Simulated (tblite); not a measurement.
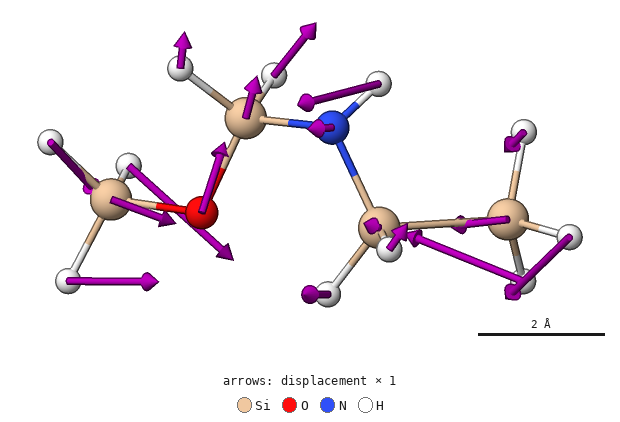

A relaxation of Si$_{4}$NH$_{11}$O. The starting structure is drawn; purple arrows show the displacements, at their true length. The two geometries are superimposed by the best rigid fit.

The picture is a ball-and-stick view, seen at a tilt.

All numbers below come from GFN2-xTB geometry optimisation, gas phase (tblite). 

### Describe the change and its energy.

The energy falls by 107.4 kJ/mol in 275 geometry steps. The largest moves after the best rigid fit, 2.27 Å, are those of H atoms. Largest moves by element: H 2.27 Å, O 1.28 Å, Si 1.20 Å, N 0.55 Å. Some distances before and after: Si–Si 2.840 → 3.163 Å, O–Si 1.725 → 1.616 Å, Si–Si 2.228 → 2.302 Å, N–Si 1.779 → 1.725 Å. Among the angles between lasting bonds that change: Si–O–Si 111.5° → 155.9°, Si–N–Si 115.3° → 129.7°, Si–Si–H 107.2° → 114.8°. Among other motions, groups turn about O–Si by about 155°, O–Si by about 125°, Si–Si by about 55°. Cost: 4 s on 1 thread of Arm Neoverse N1 (shared host).
